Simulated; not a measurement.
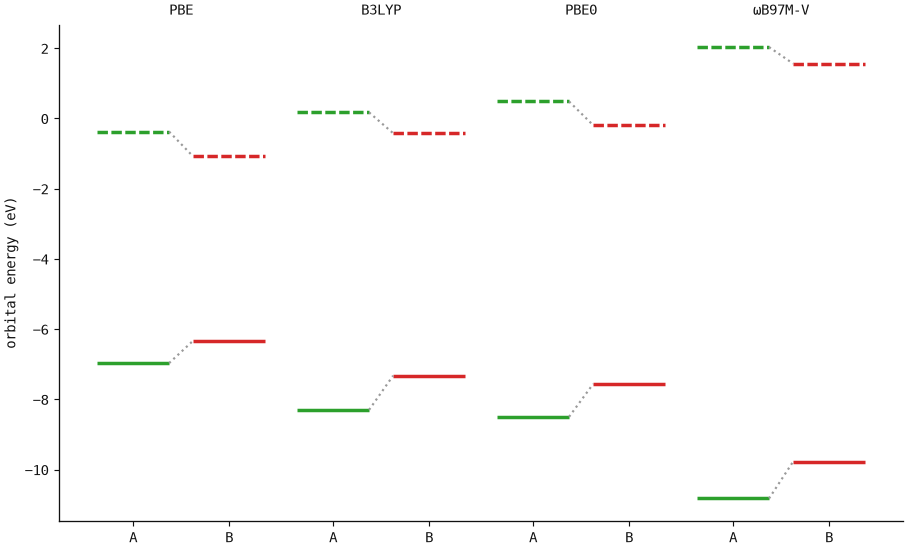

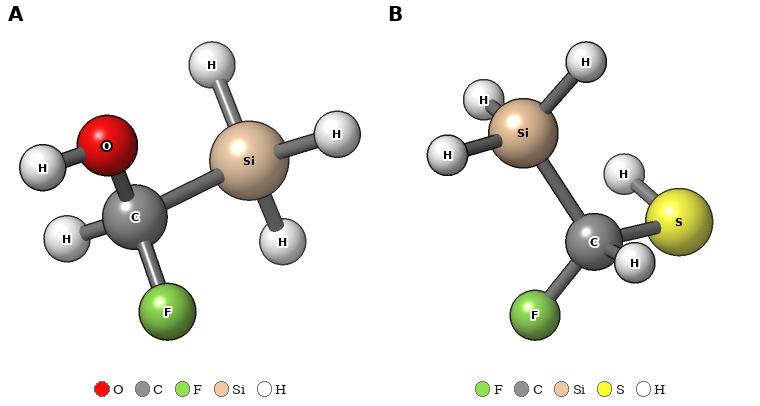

One change: A, CH₅FOSi (SMILES O[C@H](F)[SiH3]), becomes B, CH₅FSSi (SMILES F[C@H]([SiH3])S). OH on C is replaced by SH. HOMO (solid) and LUMO (dashed) computed in def2-TZVPP at PBE0-D4/def2-TZVP geometries, both minima by their frequencies, gas phase. Empty levels above zero depend strongly on the basis.

What does the change do to HOMO and LUMO?

Answer. PBE: the HOMO rises by 0.64 eV, the LUMO falls by 0.71 eV, and the separation goes from 6.59 to 5.25 eV. B3LYP: the HOMO rises by 0.97 eV, the LUMO falls by 0.59 eV, and the separation goes from 8.47 to 6.91 eV. PBE0: the HOMO rises by 0.93 eV, the LUMO falls by 0.67 eV, and the separation goes from 8.98 to 7.38 eV. ωB97M-V: the HOMO rises by 1.05 eV, the LUMO falls by 0.47 eV, and the separation goes from 12.86 to 11.34 eV.

Do the functionals agree on the effect?

Answer. They agree on the direction for both levels; the HOMO shift lies between 0.64 and 1.05 eV and the LUMO shift between −0.71 and −0.47 eV, while the separations themselves differ by up to 6.3 eV between functionals.
